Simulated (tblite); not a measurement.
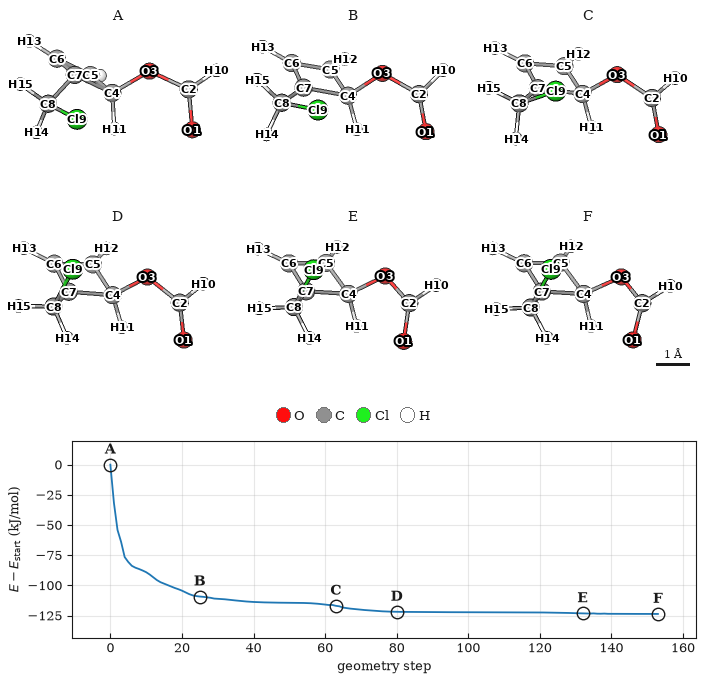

Frames of a relaxation of C₆H₆ClO₂ (multiplicity 2), marked on the history of the run. A ball-and-stick model, seen from a free direction.

Theory: GFN2-xTB geometry optimisation, gas phase in tblite. 

Question: Describe the path.

Answer: The atom that moves furthest after the best rigid fit is Cl9 (1.59 Å). By element the largest moves are Cl 1.59 Å, H 1.52 Å, O 1.10 Å, C 0.69 Å. Some distances before and after: C6–C7 1.468 → 1.402 Å, O1–C2 1.257 → 1.195 Å, C2–O3 1.378 → 1.321 Å, C8–Cl9 1.789 → 1.845 Å. Bond angles that change, for instance: C6–C7–C8 119.4° → 137.5°, O3–C2–H10 123.0° → 108.6°, C4–C7–C8 119.8° → 131.7°. Among other motions, torsion angles change about O3–C4 by about 50°. The energy falls by 123.7 kJ/mol in 153 geometry steps. From step 0 to 25: H12 moves most (0.60 Å), energy −109.2 kJ/mol. From step 25 to 63: Cl9 moves most (0.60 Å), energy −7.68 kJ/mol. From step 63 to 80: Cl9 moves most (0.82 Å), energy −4.97 kJ/mol. From step 80 to 132: O1 moves most (0.72 Å), energy −1.26 kJ/mol. From step 132 to 153: O1 moves most (0.25 Å), energy −0.51 kJ/mol.

The GFN2-xTB geometry optimisation behind this (15 atoms in its input) took 0.92 s of wall time on one thread of Arm Neoverse V2, with a peak memory of 0.18 GiB. The host was shared, so the time is rough.
